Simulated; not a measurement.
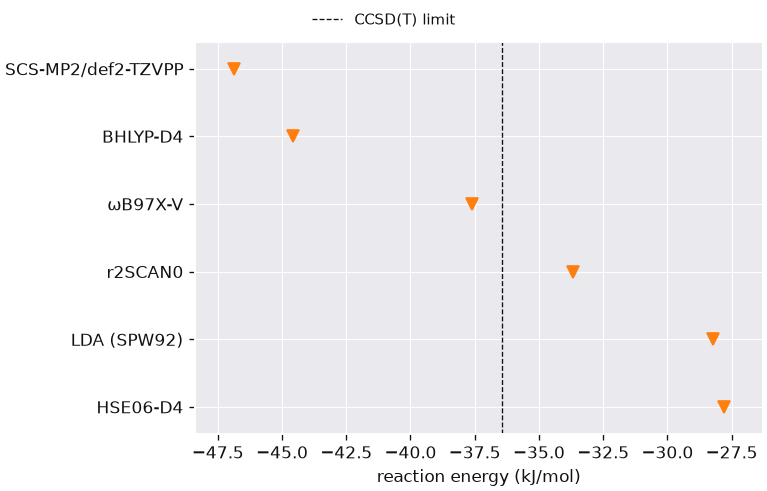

Electronic reaction energy of CH₇NSiZn (C[SiH2][Zn][NH2]) + AlPNH₅ (N[PH][AlH2]) → CH₉AlNPSi (C[SiH2]N[PH][AlH2]) + ZnNH₃ ([NH2][ZnH]) (SMILES in brackets) at several levels (functionals in def2-TZVPP unless a basis is named), isolated molecules at PBE0-D4 triple-zeta geometries, minima by their frequencies, no zero-point or thermal terms. The line is frozen-core CCSD(T) at the basis limit (MP2 extrapolated from triple and quadruple zeta, plus CCSD(T) less MP2 in a smaller set). Choice of cores on heavy atoms: Zn/Cu 3s3p. No dispersion term is added to r2SCAN0. The distance of SCS-MP2/def2-TZVPP to the limit includes basis error. The limit lies 4.5 kJ/mol from CCSD(T)/def2-TZVPP, so the line itself is uncertain by a part of that.

What do zero-point energy and temperature add?

Zero-point change −8.7 kJ/mol; at 298.15 K and 1 bar the CCSD(T) limit plus thermal terms gives an enthalpy of reaction of −46.5 and a free energy of −40.9 kJ/mol (harmonic PBE0-D4 modes, ideal gas).

Which level comes closest to the line (CCSD(T) limit), and which misses most?

Closest ωB97X-V (−37.6 kJ/mol), against −36.4 kJ/mol; farthest SCS-MP2/def2-TZVPP (−46.9 kJ/mol).

Note: no scalar relativity up to krypton; one conformer of each flexible molecule.
